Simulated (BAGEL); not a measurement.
**quartet BHSBr: levels of theory compared**

Aim: a comparison of 5 runs (UHF/3-21G, ROHF/6-31G*, UHF/6-31G*, ROHF/aug-cc-pVDZ, UHF/aug-cc-pVDZ) of quartet BHSBr. 

The calculation is run with BAGEL 1.2.2.

24 further runs of the same task are left out: 24 set aside as unsound or not needed.

### 1 The molecule

BHSBr: 4 atoms, total charge 0, spin state quartet. As SMILES of the parent species, `S[B]Br`. Geometry: relaxed at PBE0-D4/def2-TZVP. That shape belongs to the parent species and isn't relaxed for this state.

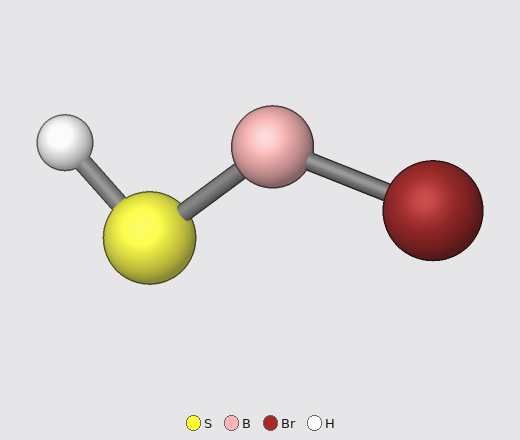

Viewed from a chosen angle; sulfur yellow, boron pink, bromine red, hydrogen white.

### 2 A single-point energy at UHF/3-21G (density fitting with qzvpp-jkfit) (run 1)

The input, job.json:

```json
{ "bagel" : [

{
  "title" : "molecule",
  "basis" : "3-21g",
  "df_basis" : "qzvpp-jkfit",
  "angstrom" : true,
  "geometry" : [
    { "atom" : "S", "xyz" : [      -0.702000,       0.264600,      -0.808500 ] },
    { "atom" : "B", "xyz" : [       0.466200,      -0.103000,       0.457200 ] },
    { "atom" : "Br", "xyz" : [       0.566600,      -1.738600,       1.383500 ] },
    { "atom" : "H", "xyz" : [      -0.275300,       1.516800,      -1.052500 ] }
  ]
},

{ "title" : "uhf", "nopen" : 3 },

{ "title" : "print", "file" : "orbitals.molden", "orbitals" : true }

]}
```

On the command line:

```bash
$ BAGEL_NUM_THREADS=1 BAGEL job.json > job.out
```

Standard output:

```text
* using 1 threads per process

  ===============================================================
  ===============================================================

  *** Geometry ***

  { "atom" : "S", "xyz" : [     -1.326588,      0.500022,     -1.527844 ] },
  { "atom" : "B", "xyz" : [      0.880990,     -0.194642,      0.863983 ] },
  { "atom" : "Br", "xyz" : [      1.070719,     -3.285478,      2.614436 ] },
  { "atom" : "H", "xyz" : [     -0.520242,      2.866337,     -1.988937 ] },

  Number of auxiliary basis functions:      487

  Since a DF basis is specified, we compute 2- and 3-index integrals:
    o Being stored without compression. Storage requirement is 0.008 GB

  Number of basis functions:       46
  Number of electrons      :       57

    * METHOD: MOLECULE                             0.18

  *** Open-shell HF ***

  === Nuclear Repulsion ===
   176.8932432422

      * DIIS with orbital gradients will be used.

  === UHF iteration (3-21g) ===
      0      -2980.46553275          0.02131155           0.08
      1      -2980.52934574          0.00738374           0.08
      2      -2980.54043591          0.00335805           0.08
[... 13 lines of this table left out ...]
     16      -2980.54590260          0.00000001           0.08
    * SCF iteration converged.

    * S^2 (UHF) is 3.7629

    * Permanent dipole moment:
           (    0.990716,    -1.242391,     1.547571) a.u.

    * METHOD: UHF                                  1.50

    * METHOD: PRINT                                0.01

  ===============================================================
```

Run time: 1.8 s. Hardware: 1 thread of Arm Neoverse V1, shared host.

### 3 A single-point energy at ROHF/6-31G(d) (density fitting with qzvpp-jkfit, spherical functions) (run 2)

The input, hf.json:

```json
{ "bagel" : [

{
  "title" : "molecule",
  "basis" : "6-31gs.json",
  "df_basis" : "qzvpp-jkfit",
  "angstrom" : true,
  "geometry" : [
    { "atom" : "S", "xyz" : [      -0.702000,       0.264600,      -0.808500 ] },
    { "atom" : "B", "xyz" : [       0.466200,      -0.103000,       0.457200 ] },
    { "atom" : "Br", "xyz" : [       0.566600,      -1.738600,       1.383500 ] },
    { "atom" : "H", "xyz" : [      -0.275300,       1.516800,      -1.052500 ] }
  ]
},

{ "title" : "rohf", "nopen" : 3 },

{ "title" : "print", "file" : "orbitals.molden", "orbitals" : true }

]}
```

The basis set 6-31G* is read from a file made from the Basis Set Exchange's data (not shown).

On the command line:

```bash
$ BAGEL_NUM_THREADS=1 BAGEL hf.json > hf.out
```

Standard output:

```text
* using 1 threads per process

  ===============================================================
  ===============================================================

  *** Geometry ***

  { "atom" : "S", "xyz" : [     -1.326588,      0.500022,     -1.527844 ] },
  { "atom" : "B", "xyz" : [      0.880990,     -0.194642,      0.863983 ] },
  { "atom" : "Br", "xyz" : [      1.070719,     -3.285478,      2.614436 ] },
  { "atom" : "H", "xyz" : [     -0.520242,      2.866337,     -1.988937 ] },

  Number of auxiliary basis functions:      487

  Since a DF basis is specified, we compute 2- and 3-index integrals:
    o Being stored without compression. Storage requirement is 0.017 GB

  Number of basis functions:       66
  Number of electrons      :       57

    * METHOD: MOLECULE                             0.24

  *** Open-shell HF ***

  === Nuclear Repulsion ===
   176.8932432422

      * DIIS with orbital gradients will be used.

  === ROHF iteration (6-31gs.json) ===
      0      -2994.60695561          0.02044864           0.12
      1      -2994.68729593          0.00836446           0.11
      2      -2994.70439923          0.00429985           0.12
[... 13 lines of this table left out ...]
     16      -2994.71152725          0.00000001           0.12
    * SCF iteration converged.

    * S^2 (ROHF) is 3.7500

    * Permanent dipole moment:
           (    0.995877,    -1.327941,     1.595976) a.u.

    * METHOD: ROHF                                 2.21

    * METHOD: PRINT                                0.01

  ===============================================================
```

Wall time 2.6 s (1 thread of Arm Neoverse V1, shared host); peak memory 0.1 GiB.

Run 3 isn't shown in full; the table further down has it.

### 4 The energy at ROHF/aug-cc-pVDZ (density fitting with qzvpp-jkfit) (run 4)

The input, input.json:

```json
{ "bagel" : [

{
  "title" : "molecule",
  "basis" : "aug-cc-pvdz.json",
  "df_basis" : "qzvpp-jkfit",
  "angstrom" : true,
  "geometry" : [
    { "atom" : "S", "xyz" : [      -0.702000,       0.264600,      -0.808500 ] },
    { "atom" : "B", "xyz" : [       0.466200,      -0.103000,       0.457200 ] },
    { "atom" : "Br", "xyz" : [       0.566600,      -1.738600,       1.383500 ] },
    { "atom" : "H", "xyz" : [      -0.275300,       1.516800,      -1.052500 ] }
  ]
},

{
  "title" : "rohf",
  "charge" : 0,
  "nopen" : 3
},

{
  "title" : "print",
  "file" : "orbitals.molden",
  "orbitals" : true
}

]}
```

The basis set aug-cc-pVDZ is read from a file made from the Basis Set Exchange's data (not shown).

On the command line:

```bash
$ BAGEL_NUM_THREADS=1 BAGEL input.json > input.out
```

Standard output:

```text
* using 1 threads per process

  ===============================================================
  ===============================================================

  *** Geometry ***

  { "atom" : "S", "xyz" : [     -1.326588,      0.500022,     -1.527844 ] },
  { "atom" : "B", "xyz" : [      0.880990,     -0.194642,      0.863983 ] },
  { "atom" : "Br", "xyz" : [      1.070719,     -3.285478,      2.614436 ] },
  { "atom" : "H", "xyz" : [     -0.520242,      2.866337,     -1.988937 ] },

  Number of auxiliary basis functions:      487

  Since a DF basis is specified, we compute 2- and 3-index integrals:
    o Being stored without compression. Storage requirement is 0.035 GB

  Number of basis functions:       95
  Number of electrons      :       57

    * METHOD: MOLECULE                             0.27

  *** Open-shell HF ***

  === Nuclear Repulsion ===
   176.8932432422

      * DIIS with orbital gradients will be used.

  === ROHF iteration (aug-cc-pvdz.json) ===
      0      -2994.85521085          0.02786667           0.19
      1      -2994.98023335          0.01583453           0.19
      2      -2995.01560209          0.00825810           0.19
[... 13 lines of this table left out ...]
     16      -2995.03409095          0.00000001           0.19
    * SCF iteration converged.

    * S^2 (ROHF) is 3.7500

    * Permanent dipole moment:
           (    0.904182,    -1.193414,     1.442779) a.u.

    * METHOD: ROHF                                 3.54

    * METHOD: PRINT                                0.02

  ===============================================================
```

It took 4.2 s on 1 thread of Arm Neoverse V1, shared host; peak memory 0.14 GiB.

### 5 The energy at UHF/aug-cc-pVDZ (density fitting with qzvpp-jkfit) (run 5)

The input, input.json:

```json
{ "bagel": [

{
  "title": "molecule",
  "basis": "aug-cc-pvdz.json",
  "df_basis": "qzvpp-jkfit",
  "angstrom": true,
  "geometry": [
    { "atom": "S", "xyz": [      -0.702000,       0.264600,      -0.808500 ] },
    { "atom": "B", "xyz": [       0.466200,      -0.103000,       0.457200 ] },
    { "atom": "Br", "xyz": [       0.566600,      -1.738600,       1.383500 ] },
    { "atom": "H", "xyz": [      -0.275300,       1.516800,      -1.052500 ] }
  ]
},

{ "title": "uhf", "charge": 0, "nopen": 3 },

{ "title": "print", "file": "orbitals.molden", "orbitals": true }

]}
```

The basis set aug-cc-pVDZ is read from a file made from the Basis Set Exchange's data (not shown).

On the command line:

```bash
$ BAGEL_NUM_THREADS=1 BAGEL input.json > input.out
```

Standard output:

```text
* using 1 threads per process

  ===============================================================
  ===============================================================

  *** Geometry ***

  { "atom" : "S", "xyz" : [     -1.326588,      0.500022,     -1.527844 ] },
  { "atom" : "B", "xyz" : [      0.880990,     -0.194642,      0.863983 ] },
  { "atom" : "Br", "xyz" : [      1.070719,     -3.285478,      2.614436 ] },
  { "atom" : "H", "xyz" : [     -0.520242,      2.866337,     -1.988937 ] },

  Number of auxiliary basis functions:      487

  Since a DF basis is specified, we compute 2- and 3-index integrals:
    o Being stored without compression. Storage requirement is 0.035 GB

  Number of basis functions:       95
  Number of electrons      :       57

    * METHOD: MOLECULE                             0.27

  *** Open-shell HF ***

  === Nuclear Repulsion ===
   176.8932432422

      * DIIS with orbital gradients will be used.

  === UHF iteration (aug-cc-pvdz.json) ===
      0      -2994.85521085          0.02786667           0.19
      1      -2994.99041076          0.01547812           0.19
      2      -2995.02464085          0.00777082           0.19
[... 14 lines of this table left out ...]
     17      -2995.04215062          0.00000001           0.19
    * SCF iteration converged.

    * S^2 (UHF) is 3.7744

    * Permanent dipole moment:
           (    0.906183,    -1.181751,     1.438680) a.u.

    * METHOD: UHF                                  3.71

    * METHOD: PRINT                                0.02

  ===============================================================
```

Wall time 4.2 s (1 thread of Arm Neoverse V1, shared host); peak memory 0.14 GiB.

### 6 All runs side by side

| run | level | energy (Eh) | dipole moment (D) | ⟨S²⟩ | wall time |
| --- | --- | --- | --- | --- | --- |
| 1 | UHF/3-21G (density fitting with qzvpp-jkfit) | -2980.545903 | 5.64 | 3.763 | 1.8 s |
| 2 | ROHF/6-31G* (density fitting with qzvpp-jkfit, spherical functions) | -2994.711527 | 5.85 | 3.750 | 2.6 s |
| 3 | UHF/6-31G* (density fitting with qzvpp-jkfit, spherical functions) | -2994.719059 | 5.82 | 3.771 | 2.6 s |
| 4 | ROHF/aug-cc-pVDZ (density fitting with qzvpp-jkfit) | -2995.034091 | 5.28 | 3.750 | 4.2 s |
| 5 | UHF/aug-cc-pVDZ (density fitting with qzvpp-jkfit) | -2995.042151 | 5.26 | 3.774 | 4.2 s |

### 7 What came out

```
            quantity           value
 run 5: total energy  -2995.04215 Eh
run 5: dipole moment          5.26 D
         run 5: ⟨S²⟩           3.774
```

**Reading.** The dipole moment (its size) runs from 5.26 D (UHF/aug-cc-pVDZ) to 5.85 D (ROHF/6-31G*). The two ends differ in method and basis. All runs together took 15 s, the longest 4.2 s.
